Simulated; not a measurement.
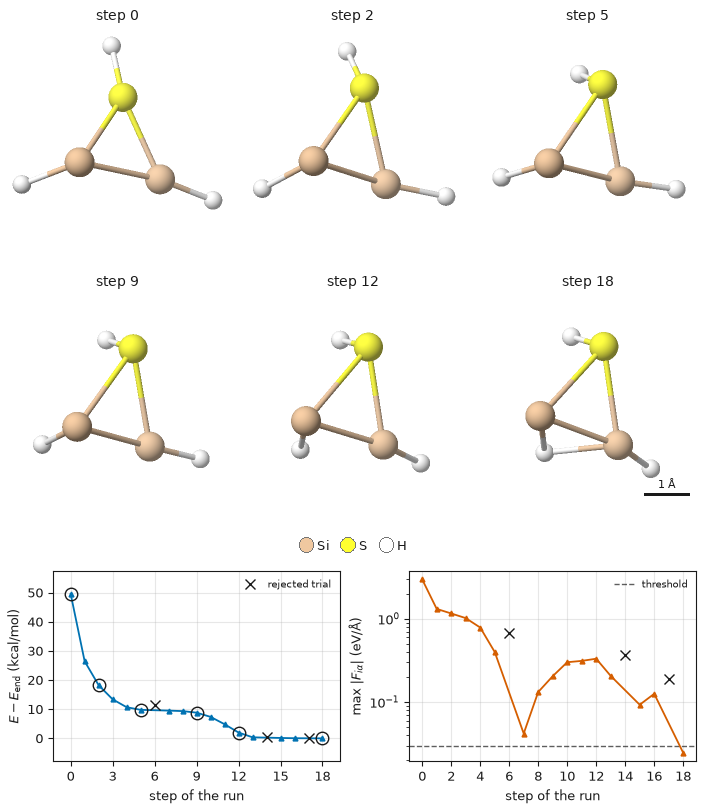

Frames of a relaxation of Si$_{2}$H$_{3}$S (charge +1), marked on the history of the run. Style: ball-and-stick. Shown from a free direction.

It is one of the separated reactants of a reaction.

These are results of RKS PBE-D4/def2-SVP, not measurements. Settings: force threshold 0.03 eV/Å; at most 250 steps.

> Describe the path.

The atom that moves furthest after the best rigid fit is an H atom (1.41 Å). By element the largest moves are H 1.41 Å, S 0.60 Å, Si 0.48 Å. Among the contacts that change: H–Si 3.213 → 1.689 Å, H–Si 1.472 → 1.776 Å, S–Si 2.224 → 2.491 Å, S–Si 2.032 → 2.247 Å. Bond angles that change, for instance: Si–Si–H 118.5° → 47.3°, Si–S–H 151.6° → 104.1°, Si–S–H 141.0° → 103.3°. After 15 accepted moves (18 points after the start) the energy has fallen by 49.6 kcal/mol. Largest force component: 3 eV/Å at the start, 0.025 eV/Å at the end. The line search rejected the trial steps at points 6, 14, 17 of the run. Cost: 16 s on 2 threads of Arm Neoverse V2 (shared host). From step 0 to 2: the S atom moves most (0.36 Å), energy −31.3 kcal/mol. From step 2 to 5: an H atom moves most (0.51 Å), energy −8.46 kcal/mol. From step 5 to 9: an H atom moves most (0.29 Å), energy −0.97 kcal/mol. From step 9 to 12: an H atom moves most (0.58 Å), energy −6.82 kcal/mol. From step 12 to 18: an H atom moves most (0.24 Å), energy −2.00 kcal/mol.

```
step  E − E(0), kcal/mol  largest force component, eV/Å      note
   0                0.00                         2.9621          
   1              -23.14                         1.3114          
   2              -31.35                         1.1562          
   3              -36.19                         1.0173          
   4              -38.90                         0.7839          
   5              -39.81                         0.3993          
   6              -38.30                         0.6805  rejected
   7              -40.06                         0.0419          
   8              -40.24                         0.1320          
   9              -40.77                         0.2043          
  10              -42.22                         0.3005          
  11              -44.74                         0.3119          
  12              -47.59                         0.3311          
  13              -49.23                         0.2059          
  14              -49.07                         0.3655  rejected
  15              -49.45                         0.0929          
  16              -49.55                         0.1256          
  17              -49.53                         0.1908  rejected
  18              -49.59                         0.0246
```
